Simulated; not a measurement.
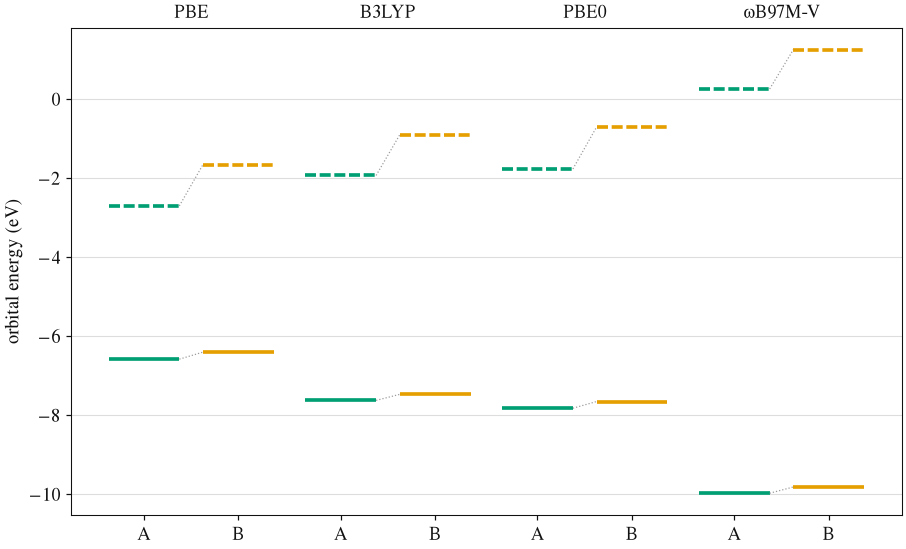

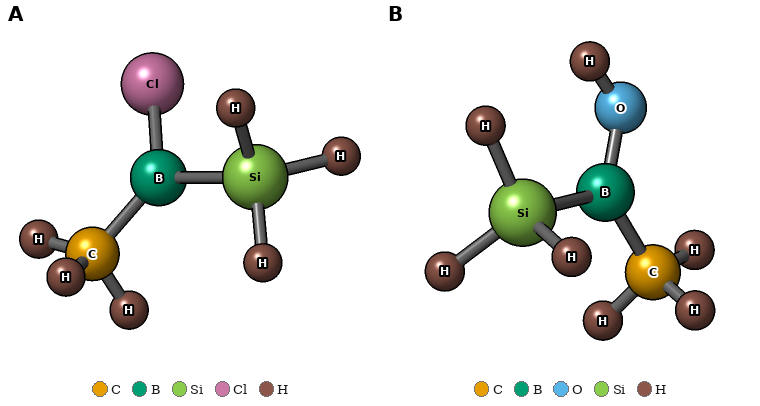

One change: A, CH₆BClSi (SMILES CB([SiH3])Cl), becomes B, CH₇BOSi (SMILES CB(O)[SiH3]). Cl on B is replaced by OH. HOMO (solid) and LUMO (dashed) computed in def2-TZVPP at PBE0-D4/def2-TZVP geometries, both minima by their frequencies, gas phase. Empty levels above zero depend strongly on the basis.

> What does the change do to HOMO and LUMO?

PBE: the HOMO rises by 0.18 eV, the LUMO rises by 1.04 eV, and the separation goes from 3.88 to 4.75 eV. B3LYP: the HOMO rises by 0.15 eV, the LUMO rises by 1.03 eV, and the separation goes from 5.69 to 6.57 eV. PBE0: the HOMO rises by 0.17 eV, the LUMO rises by 1.06 eV, and the separation goes from 6.06 to 6.95 eV. ωB97M-V: the HOMO rises by 0.16 eV, the LUMO rises by 0.99 eV, and the separation goes from 10.23 to 11.07 eV.

> Do the functionals agree on the effect?

They agree on the direction for both levels; the HOMO shift lies between 0.15 and 0.18 eV and the LUMO shift between 0.99 and 1.06 eV, while the separations themselves differ by up to 6.4 eV between functionals.
